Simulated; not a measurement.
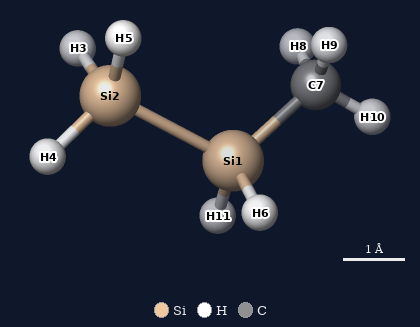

*The structure as given in the input (ball-and-stick view, seen at a tilt; atoms are numbered from 1 in the order of the input).*

Bond lengths as drawn: C–H 1.10 Å, C–Si 1.89 Å, H–Si 1.49 to 1.50 Å and Si–Si 2.36 Å.

## Run report: CH$_{8}$Si$_{2}$, molecular dynamics (part 1 of 3)

- system: CH$_{8}$Si$_{2}$
- method: RKS B3LYP/def2-SVP

It belongs to a series of runs on one base structure; here: dynamics from the start. Figures and captions count atoms from 1; the log counts them from 0 in places.

Output:
```
Engine: dft, aarch64-unknown-linux-gnu
Functional definition: B3LYP
  parameter a0 = 0.2
  parameter ax = 0.72
  parameter ac = 0.81
  exchange = (1 - a0 - ax)*slater_x + ax*b88_x + a0*exact_x
  correlation = (1 - ac)*vwn_rpa_c + ac*lyp_c
951 factors; integrals over basis functions are off by at most 3.8e-4 eV
mean field evaluation 1: about -16913.4955 eV, gradient 4.3e1 eV
mean field evaluation 2: about -16910.8236 eV, gradient 5.1e1 eV
mean field evaluation 4: about -16918.1749 eV, gradient 9.1e-1 eV
mean field evaluation 8: about -16918.1808 eV, gradient 8.2e-3 eV
mean field -16918.18079957 eV, -621.7316768293 hartree, gradient 3.6e-6 eV, S^2 0.000000; 0 other end points of the search recorded, 0 dependent functions left out
the calculation of the forces begins
reference -16918.18107196 eV, -621.7316868395 hartree; 21, 21 occupied and 69, 69 virtual orbitals, 951 factors
md step     0: t =     0.00 fs  T =   272.7 K  F+E_penalty+E_count = -16918.18079957 eV  E_kin = 0.387780 eV  (22 SCF iters)
these checks for a lower state are left out or cut short: starts, cluster_reference, orbital_swaps, neighbouring_geometries, increment
951 factors; integrals over basis functions are off by at most 4.0e-4 eV
mean field evaluation 16: about -16918.1648 eV, gradient 4.9e-3 eV
mean field -16918.16733705 eV, -621.7311820909 hartree, gradient 1.4e-5 eV, S^2 0.000000; 0 other end points of the search recorded, 0 dependent functions left out
the calculation of the forces begins
reference -16918.16760982 eV, -621.7311921149 hartree; 21, 21 occupied and 69, 69 virtual orbitals, 951 factors
md step     1: t =     1.00 fs  T =   261.3 K  F+E_penalty+E_count = -16918.16733705 eV  E_kin = 0.371576 eV  (22 SCF iters)
[... from here on the SCF iterations and repeated set-up lines of each step are left out, up to the last step ...]
md step     2: t =     2.00 fs  T =   246.3 K  F+E_penalty+E_count = -16918.13794364 eV  E_kin = 0.350151 eV  (22 SCF iters)
md step     3: t =     3.00 fs  T =   235.8 K  F+E_penalty+E_count = -16918.10813974 eV  E_kin = 0.335295 eV  (22 SCF iters)
md step     4: t =     4.00 fs  T =   220.2 K  F+E_penalty+E_count = -16918.08369451 eV  E_kin = 0.313103 eV  (22 SCF iters)
md step     5: t =     5.00 fs  T =   204.0 K  F+E_penalty+E_count = -16918.06613128 eV  E_kin = 0.290121 eV  (22 SCF iters)
md step     6: t =     6.00 fs  T =   189.2 K  F+E_penalty+E_count = -16918.05212595 eV  E_kin = 0.269056 eV  (23 SCF iters)
md step     7: t =     7.00 fs  T =   177.9 K  F+E_penalty+E_count = -16918.04159140 eV  E_kin = 0.252989 eV  (23 SCF iters)
md step     8: t =     8.00 fs  T =   180.8 K  F+E_penalty+E_count = -16918.04071286 eV  E_kin = 0.257026 eV  (22 SCF iters)
md step     9: t =     9.00 fs  T =   191.3 K  F+E_penalty+E_count = -16918.04341953 eV  E_kin = 0.272034 eV  (22 SCF iters)
md step    10: t =    10.00 fs  T =   190.2 K  F+E_penalty+E_count = -16918.04331354 eV  E_kin = 0.270373 eV  (22 SCF iters)
md step    11: t =    11.00 fs  T =   173.1 K  F+E_penalty+E_count = -16918.03995773 eV  E_kin = 0.246093 eV  (22 SCF iters)
md step    12: t =    12.00 fs  T =   160.7 K  F+E_penalty+E_count = -16918.04024227 eV  E_kin = 0.228467 eV  (21 SCF iters)
md step    13: t =    13.00 fs  T =   183.8 K  F+E_penalty+E_count = -16918.05217852 eV  E_kin = 0.261288 eV  (23 SCF iters)
md step    14: t =    14.00 fs  T =   202.9 K  F+E_penalty+E_count = -16918.06880446 eV  E_kin = 0.288435 eV  (22 SCF iters)
md step    15: t =    15.00 fs  T =   197.0 K  F+E_penalty+E_count = -16918.07600219 eV  E_kin = 0.280072 eV  (23 SCF iters)
md step    16: t =    16.00 fs  T =   184.0 K  F+E_penalty+E_count = -16918.06791987 eV  E_kin = 0.261643 eV  (22 SCF iters)
md step    17: t =    17.00 fs  T =   172.4 K  F+E_penalty+E_count = -16918.05149756 eV  E_kin = 0.245187 eV  (23 SCF iters)
md step    18: t =    18.00 fs  T =   160.1 K  F+E_penalty+E_count = -16918.04112983 eV  E_kin = 0.227575 eV  (23 SCF iters)
md step    19: t =    19.00 fs  T =   163.2 K  F+E_penalty+E_count = -16918.04303920 eV  E_kin = 0.232067 eV  (24 SCF iters)
md step    20: t =    20.00 fs  T =   170.5 K  F+E_penalty+E_count = -16918.04974227 eV  E_kin = 0.242388 eV  (22 SCF iters)
md step    21: t =    21.00 fs  T =   179.7 K  F+E_penalty+E_count = -16918.05508110 eV  E_kin = 0.255483 eV  (23 SCF iters)
md step    22: t =    22.00 fs  T =   175.9 K  F+E_penalty+E_count = -16918.05514700 eV  E_kin = 0.250165 eV  (23 SCF iters)
md step    23: t =    23.00 fs  T =   176.9 K  F+E_penalty+E_count = -16918.05418709 eV  E_kin = 0.251463 eV  (22 SCF iters)
md step    24: t =    24.00 fs  T =   179.4 K  F+E_penalty+E_count = -16918.05891367 eV  E_kin = 0.255124 eV  (22 SCF iters)
md step    25: t =    25.00 fs  T =   186.9 K  F+E_penalty+E_count = -16918.06850038 eV  E_kin = 0.265680 eV  (23 SCF iters)
md step    26: t =    26.00 fs  T =   192.8 K  F+E_penalty+E_count = -16918.07399040 eV  E_kin = 0.274094 eV  (23 SCF iters)
md step    27: t =    27.00 fs  T =   202.6 K  F+E_penalty+E_count = -16918.07008521 eV  E_kin = 0.288087 eV  (22 SCF iters)
md step    28: t =    28.00 fs  T =   190.4 K  F+E_penalty+E_count = -16918.05749287 eV  E_kin = 0.270745 eV  (21 SCF iters)
md step    29: t =    29.00 fs  T =   189.8 K  F+E_penalty+E_count = -16918.04201015 eV  E_kin = 0.269907 eV  (21 SCF iters)
md step    30: t =    30.00 fs  T =   175.4 K  F+E_penalty+E_count = -16918.03022007 eV  E_kin = 0.249381 eV  (22 SCF iters)
md step    31: t =    31.00 fs  T =   160.6 K  F+E_penalty+E_count = -16918.02544399 eV  E_kin = 0.228290 eV  (23 SCF iters)
md step    32: t =    32.00 fs  T =   162.8 K  F+E_penalty+E_count = -16918.02426618 eV  E_kin = 0.231541 eV  (22 SCF iters)
md step    33: t =    33.00 fs  T =   165.3 K  F+E_penalty+E_count = -16918.02036805 eV  E_kin = 0.234993 eV  (23 SCF iters)
md step    34: t =    34.00 fs  T =   173.4 K  F+E_penalty+E_count = -16918.01553328 eV  E_kin = 0.246533 eV  (23 SCF iters)
md step    35: t =    35.00 fs  T =   190.1 K  F+E_penalty+E_count = -16918.02185760 eV  E_kin = 0.270264 eV  (22 SCF iters)
md step    36: t =    36.00 fs  T =   210.5 K  F+E_penalty+E_count = -16918.04123745 eV  E_kin = 0.299280 eV  (22 SCF iters)
md step    37: t =    37.00 fs  T =   227.7 K  F+E_penalty+E_count = -16918.05982439 eV  E_kin = 0.323746 eV  (22 SCF iters)
md step    38: t =    38.00 fs  T =   224.6 K  F+E_penalty+E_count = -16918.06363650 eV  E_kin = 0.319394 eV  (23 SCF iters)
md step    39: t =    39.00 fs  T =   233.7 K  F+E_penalty+E_count = -16918.05456655 eV  E_kin = 0.332330 eV  (21 SCF iters)
md step    40: t =    40.00 fs  T =   212.2 K  F+E_penalty+E_count = -16918.04023508 eV  E_kin = 0.301695 eV  (21 SCF iters)
md step    41: t =    41.00 fs  T =   206.4 K  F+E_penalty+E_count = -16918.02605905 eV  E_kin = 0.293490 eV  (23 SCF iters)
md step    42: t =    42.00 fs  T =   211.3 K  F+E_penalty+E_count = -16918.01330327 eV  E_kin = 0.300440 eV  (21 SCF iters)
md step    43: t =    43.00 fs  T =   197.0 K  F+E_penalty+E_count = -16917.99704232 eV  E_kin = 0.280064 eV  (22 SCF iters)
md step    44: t =    44.00 fs  T =   176.6 K  F+E_penalty+E_count = -16917.97900100 eV  E_kin = 0.251134 eV  (21 SCF iters)
md step    45: t =    45.00 fs  T =   175.2 K  F+E_penalty+E_count = -16917.96729656 eV  E_kin = 0.249043 eV  (22 SCF iters)
md step    46: t =    46.00 fs  T =   172.3 K  F+E_penalty+E_count = -16917.96899302 eV  E_kin = 0.244919 eV  (22 SCF iters)
md step    47: t =    47.00 fs  T =   184.7 K  F+E_penalty+E_count = -16917.98200932 eV  E_kin = 0.262580 eV  (23 SCF iters)
md step    48: t =    48.00 fs  T =   189.8 K  F+E_penalty+E_count = -16917.99045784 eV  E_kin = 0.269842 eV  (22 SCF iters)
md step    49: t =    49.00 fs  T =   179.1 K  F+E_penalty+E_count = -16917.99072958 eV  E_kin = 0.254663 eV  (22 SCF iters)
md step    50: t =    50.00 fs  T =   179.4 K  F+E_penalty+E_count = -16917.99752505 eV  E_kin = 0.255035 eV  (22 SCF iters)
md step    51: t =    51.00 fs  T =   191.2 K  F+E_penalty+E_count = -16918.01639099 eV  E_kin = 0.271908 eV  (21 SCF iters)
md step    52: t =    52.00 fs  T =   198.8 K  F+E_penalty+E_count = -16918.04374599 eV  E_kin = 0.282697 eV  (22 SCF iters)
md step    53: t =    53.00 fs  T =   212.7 K  F+E_penalty+E_count = -16918.06506129 eV  E_kin = 0.302487 eV  (22 SCF iters)
md step    54: t =    54.00 fs  T =   203.0 K  F+E_penalty+E_count = -16918.06713801 eV  E_kin = 0.288671 eV  (22 SCF iters)
md step    55: t =    55.00 fs  T =   192.7 K  F+E_penalty+E_count = -16918.05545225 eV  E_kin = 0.273990 eV  (22 SCF iters)
md step    56: t =    56.00 fs  T =   178.1 K  F+E_penalty+E_count = -16918.04166035 eV  E_kin = 0.253189 eV  (22 SCF iters)
md step    57: t =    57.00 fs  T =   170.4 K  F+E_penalty+E_count = -16918.03252437 eV  E_kin = 0.242292 eV  (23 SCF iters)
md step    58: t =    58.00 fs  T =   167.1 K  F+E_penalty+E_count = -16918.02730755 eV  E_kin = 0.237534 eV  (22 SCF iters)
md step    59: t =    59.00 fs  T =   156.3 K  F+E_penalty+E_count = -16918.01752948 eV  E_kin = 0.222174 eV  (22 SCF iters)
md step    60: t =    60.00 fs  T =   156.6 K  F+E_penalty+E_count = -16918.00303740 eV  E_kin = 0.222630 eV  (22 SCF iters)
md step    61: t =    61.00 fs  T =   152.3 K  F+E_penalty+E_count = -16917.99600863 eV  E_kin = 0.216618 eV  (22 SCF iters)
md step    62: t =    62.00 fs  T =   166.6 K  F+E_penalty+E_count = -16918.00774580 eV  E_kin = 0.236840 eV  (23 SCF iters)
md step    63: t =    63.00 fs  T =   187.5 K  F+E_penalty+E_count = -16918.02291592 eV  E_kin = 0.266644 eV  (23 SCF iters)
md step    64: t =    64.00 fs  T =   194.2 K  F+E_penalty+E_count = -16918.02209521 eV  E_kin = 0.276111 eV  (22 SCF iters)
md step    65: t =    65.00 fs  T =   185.6 K  F+E_penalty+E_count = -16918.00382137 eV  E_kin = 0.263895 eV  (22 SCF iters)
md step    66: t =    66.00 fs  T =   171.3 K  F+E_penalty+E_count = -16917.98638097 eV  E_kin = 0.243567 eV  (22 SCF iters)
md step    67: t =    67.00 fs  T =   192.7 K  F+E_penalty+E_count = -16917.99790051 eV  E_kin = 0.274056 eV  (23 SCF iters)
md step    68: t =    68.00 fs  T =   217.8 K  F+E_penalty+E_count = -16918.02911882 eV  E_kin = 0.309683 eV  (22 SCF iters)
md step    69: t =    69.00 fs  T =   232.6 K  F+E_penalty+E_count = -16918.04229295 eV  E_kin = 0.330722 eV  (23 SCF iters)
md step    70: t =    70.00 fs  T =   217.5 K  F+E_penalty+E_count = -16918.01667239 eV  E_kin = 0.309273 eV  (22 SCF iters)
md step    71: t =    71.00 fs  T =   190.8 K  F+E_penalty+E_count = -16917.97423555 eV  E_kin = 0.271294 eV  (22 SCF iters)
md step    72: t =    72.00 fs  T =   191.2 K  F+E_penalty+E_count = -16917.95315197 eV  E_kin = 0.271842 eV  (22 SCF iters)
md step    73: t =    73.00 fs  T =   209.0 K  F+E_penalty+E_count = -16917.96860829 eV  E_kin = 0.297184 eV  (22 SCF iters)
md step    74: t =    74.00 fs  T =   238.3 K  F+E_penalty+E_count = -16917.99759857 eV  E_kin = 0.338773 eV  (22 SCF iters)
md step    75: t =    75.00 fs  T =   240.2 K  F+E_penalty+E_count = -16918.00843836 eV  E_kin = 0.341593 eV  (22 SCF iters)
md step    76: t =    76.00 fs  T =   231.1 K  F+E_penalty+E_count = -16917.99951492 eV  E_kin = 0.328560 eV  (22 SCF iters)
md step    77: t =    77.00 fs  T =   248.0 K  F+E_penalty+E_count = -16918.00226914 eV  E_kin = 0.352685 eV  (22 SCF iters)
md step    78: t =    78.00 fs  T =   278.3 K  F+E_penalty+E_count = -16918.03317774 eV  E_kin = 0.395763 eV  (21 SCF iters)
md step    79: t =    79.00 fs  T =   290.6 K  F+E_penalty+E_count = -16918.06193141 eV  E_kin = 0.413214 eV  (21 SCF iters)
md step    80: t =    80.00 fs  T =   297.6 K  F+E_penalty+E_count = -16918.05930323 eV  E_kin = 0.423104 eV  (21 SCF iters)
md step    81: t =    81.00 fs  T =   280.3 K  F+E_penalty+E_count = -16918.03049827 eV  E_kin = 0.398520 eV  (22 SCF iters)
md step    82: t =    82.00 fs  T =   264.9 K  F+E_penalty+E_count = -16918.00128674 eV  E_kin = 0.376689 eV  (22 SCF iters)
md step    83: t =    83.00 fs  T =   249.3 K  F+E_penalty+E_count = -16917.99007332 eV  E_kin = 0.354475 eV  (23 SCF iters)
md step    84: t =    84.00 fs  T =   247.9 K  F+E_penalty+E_count = -16917.99038316 eV  E_kin = 0.352530 eV  (23 SCF iters)
md step    85: t =    85.00 fs  T =   245.0 K  F+E_penalty+E_count = -16917.97492616 eV  E_kin = 0.348361 eV  (22 SCF iters)
md step    86: t =    86.00 fs  T =   217.3 K  F+E_penalty+E_count = -16917.93264532 eV  E_kin = 0.309014 eV  (22 SCF iters)
md step    87: t =    87.00 fs  T =   203.7 K  F+E_penalty+E_count = -16917.88993055 eV  E_kin = 0.289565 eV  (22 SCF iters)
md step    88: t =    88.00 fs  T =   209.5 K  F+E_penalty+E_count = -16917.89117415 eV  E_kin = 0.297880 eV  (21 SCF iters)
md step    89: t =    89.00 fs  T =   244.9 K  F+E_penalty+E_count = -16917.94346944 eV  E_kin = 0.348225 eV  (22 SCF iters)
md step    90: t =    90.00 fs  T =   270.2 K  F+E_penalty+E_count = -16917.98842505 eV  E_kin = 0.384194 eV  (23 SCF iters)
md step    91: t =    91.00 fs  T =   284.4 K  F+E_penalty+E_count = -16917.99073502 eV  E_kin = 0.404333 eV  (23 SCF iters)
md step    92: t =    92.00 fs  T =   271.4 K  F+E_penalty+E_count = -16917.96864155 eV  E_kin = 0.385915 eV  (22 SCF iters)
md step    93: t =    93.00 fs  T =   260.0 K  F+E_penalty+E_count = -16917.95164002 eV  E_kin = 0.369695 eV  (22 SCF iters)
md step    94: t =    94.00 fs  T =   264.9 K  F+E_penalty+E_count = -16917.94928966 eV  E_kin = 0.376631 eV  (22 SCF iters)
md step    95: t =    95.00 fs  T =   272.0 K  F+E_penalty+E_count = -16917.95753297 eV  E_kin = 0.386748 eV  (22 SCF iters)
md step    96: t =    96.00 fs  T =   268.5 K  F+E_penalty+E_count = -16917.96567834 eV  E_kin = 0.381742 eV  (23 SCF iters)
md step    97: t =    97.00 fs  T =   263.8 K  F+E_penalty+E_count = -16917.96324532 eV  E_kin = 0.375033 eV  (22 SCF iters)
md step    98: t =    98.00 fs  T =   254.2 K  F+E_penalty+E_count = -16917.95527350 eV  E_kin = 0.361413 eV  (22 SCF iters)
md step    99: t =    99.00 fs  T =   279.9 K  F+E_penalty+E_count = -16917.96873669 eV  E_kin = 0.398044 eV  (22 SCF iters)
md step   100: t =   100.00 fs  T =   294.7 K  F+E_penalty+E_count = -16917.99072824 eV  E_kin = 0.418965 eV  (23 SCF iters)
md step   101: t =   101.00 fs  T =   291.5 K  F+E_penalty+E_count = -16917.99071568 eV  E_kin = 0.414458 eV  (22 SCF iters)
md step   102: t =   102.00 fs  T =   291.9 K  F+E_penalty+E_count = -16917.98096079 eV  E_kin = 0.415066 eV  (22 SCF iters)
md step   103: t =   103.00 fs  T =   284.5 K  F+E_penalty+E_count = -16917.98692105 eV  E_kin = 0.404487 eV  (22 SCF iters)
md step   104: t =   104.00 fs  T =   290.0 K  F+E_penalty+E_count = -16918.00538399 eV  E_kin = 0.412392 eV  (23 SCF iters)
md step   105: t =   105.00 fs  T =   303.8 K  F+E_penalty+E_count = -16918.01987229 eV  E_kin = 0.431900 eV  (21 SCF iters)
md step   106: t =   106.00 fs  T =   305.5 K  F+E_penalty+E_count = -16918.01060253 eV  E_kin = 0.434413 eV  (22 SCF iters)
md step   107: t =   107.00 fs  T =   298.1 K  F+E_penalty+E_count = -16917.97058347 eV  E_kin = 0.423853 eV  (22 SCF iters)
md step   108: t =   108.00 fs  T =   277.4 K  F+E_penalty+E_count = -16917.91884696 eV  E_kin = 0.394372 eV  (22 SCF iters)
md step   109: t =   109.00 fs  T =   262.7 K  F+E_penalty+E_count = -16917.88424750 eV  E_kin = 0.373512 eV  (22 SCF iters)
md step   110: t =   110.00 fs  T =   250.3 K  F+E_penalty+E_count = -16917.87312116 eV  E_kin = 0.355881 eV  (21 SCF iters)
md step   111: t =   111.00 fs  T =   250.4 K  F+E_penalty+E_count = -16917.86765243 eV  E_kin = 0.355970 eV  (22 SCF iters)
md step   112: t =   112.00 fs  T =   248.9 K  F+E_penalty+E_count = -16917.86569872 eV  E_kin = 0.353919 eV  (22 SCF iters)
md step   113: t =   113.00 fs  T =   273.1 K  F+E_penalty+E_count = -16917.88485600 eV  E_kin = 0.388321 eV  (23 SCF iters)
md step   114: t =   114.00 fs  T =   291.8 K  F+E_penalty+E_count = -16917.92880720 eV  E_kin = 0.414841 eV  (22 SCF iters)
md step   115: t =   115.00 fs  T =   299.0 K  F+E_penalty+E_count = -16917.96985255 eV  E_kin = 0.425183 eV  (22 SCF iters)
md step   116: t =   116.00 fs  T =   319.7 K  F+E_penalty+E_count = -16917.98705684 eV  E_kin = 0.454632 eV  (21 SCF iters)
md step   117: t =   117.00 fs  T =   315.7 K  F+E_penalty+E_count = -16917.98139624 eV  E_kin = 0.448843 eV  (21 SCF iters)
md step   118: t =   118.00 fs  T =   337.0 K  F+E_penalty+E_count = -16917.97368574 eV  E_kin = 0.479097 eV  (22 SCF iters)
md step   119: t =   119.00 fs  T =   326.7 K  F+E_penalty+E_count = -16917.98305711 eV  E_kin = 0.464514 eV  (23 SCF iters)
md step   120: t =   120.00 fs  T =   345.7 K  F+E_penalty+E_count = -16918.01058154 eV  E_kin = 0.491501 eV  (21 SCF iters)
md step   121: t =   121.00 fs  T =   349.3 K  F+E_penalty+E_count = -16918.02272518 eV  E_kin = 0.496639 eV  (21 SCF iters)
md step   122: t =   122.00 fs  T =   341.1 K  F+E_penalty+E_count = -16917.98310915 eV  E_kin = 0.484929 eV  (21 SCF iters)
md step   123: t =   123.00 fs  T =   280.0 K  F+E_penalty+E_count = -16917.91568732 eV  E_kin = 0.398105 eV  (22 SCF iters)
md step   124: t =   124.00 fs  T =   251.9 K  F+E_penalty+E_count = -16917.87447833 eV  E_kin = 0.358164 eV  (22 SCF iters)
md step   125: t =   125.00 fs  T =   240.7 K  F+E_penalty+E_count = -16917.86305976 eV  E_kin = 0.342297 eV  (22 SCF iters)
md step   126: t =   126.00 fs  T =   248.8 K  F+E_penalty+E_count = -16917.86669390 eV  E_kin = 0.353794 eV  (23 SCF iters)
md step   127: t =   127.00 fs  T =   261.1 K  F+E_penalty+E_count = -16917.87419088 eV  E_kin = 0.371214 eV  (23 SCF iters)
md step   128: t =   128.00 fs  T =   267.0 K  F+E_penalty+E_count = -16917.87409691 eV  E_kin = 0.379617 eV  (23 SCF iters)
md step   129: t =   129.00 fs  T =   279.2 K  F+E_penalty+E_count = -16917.87109084 eV  E_kin = 0.396926 eV  (22 SCF iters)
md step   130: t =   130.00 fs  T =   280.8 K  F+E_penalty+E_count = -16917.88458438 eV  E_kin = 0.399192 eV  (22 SCF iters)
md step   131: t =   131.00 fs  T =   301.6 K  F+E_penalty+E_count = -16917.90794372 eV  E_kin = 0.428827 eV  (22 SCF iters)
md step   132: t =   132.00 fs  T =   320.3 K  F+E_penalty+E_count = -16917.90018878 eV  E_kin = 0.455366 eV  (21 SCF iters)
md step   133: t =   133.00 fs  T =   292.8 K  F+E_penalty+E_count = -16917.86773848 eV  E_kin = 0.416372 eV  (22 SCF iters)
md step   134: t =   134.00 fs  T =   283.6 K  F+E_penalty+E_count = -16917.86594763 eV  E_kin = 0.403169 eV  (22 SCF iters)
md step   135: t =   135.00 fs  T =   316.1 K  F+E_penalty+E_count = -16917.90679220 eV  E_kin = 0.449394 eV  (22 SCF iters)
md step   136: t =   136.00 fs  T =   343.7 K  F+E_penalty+E_count = -16917.95210178 eV  E_kin = 0.488633 eV  (22 SCF iters)
md step   137: t =   137.00 fs  T =   338.9 K  F+E_penalty+E_count = -16917.96926486 eV  E_kin = 0.481852 eV  (22 SCF iters)
md step   138: t =   138.00 fs  T =   350.6 K  F+E_penalty+E_count = -16917.96167273 eV  E_kin = 0.498466 eV  (22 SCF iters)
md step   139: t =   139.00 fs  T =   324.2 K  F+E_penalty+E_count = -16917.94667677 eV  E_kin = 0.460900 eV  (22 SCF iters)
md step   140: t =   140.00 fs  T =   330.5 K  F+E_penalty+E_count = -16917.94842221 eV  E_kin = 0.469955 eV  (23 SCF iters)
md step   141: t =   141.00 fs  T =   357.7 K  F+E_penalty+E_count = -16917.97055717 eV  E_kin = 0.508562 eV  (22 SCF iters)
md step   142: t =   142.00 fs  T =   356.3 K  F+E_penalty+E_count = -16917.97490776 eV  E_kin = 0.506586 eV  (22 SCF iters)
md step   143: t =   143.00 fs  T =   329.3 K  F+E_penalty+E_count = -16917.94335669 eV  E_kin = 0.468259 eV  (22 SCF iters)
```

The B3LYP/def2-SVP dynamics run behind this (11 atoms in its input) needed 7.2 min of wall time on 2 threads of Arm Neoverse V1, with a peak memory of 0.17 GiB. The command was `dft run input.yaml --threads 2 --pin off --max-ram 3072MiB --backend cpu --events-out ev --progress --plain --runs-dir out`. The host was shared, so the time is rough. The program was a development build.
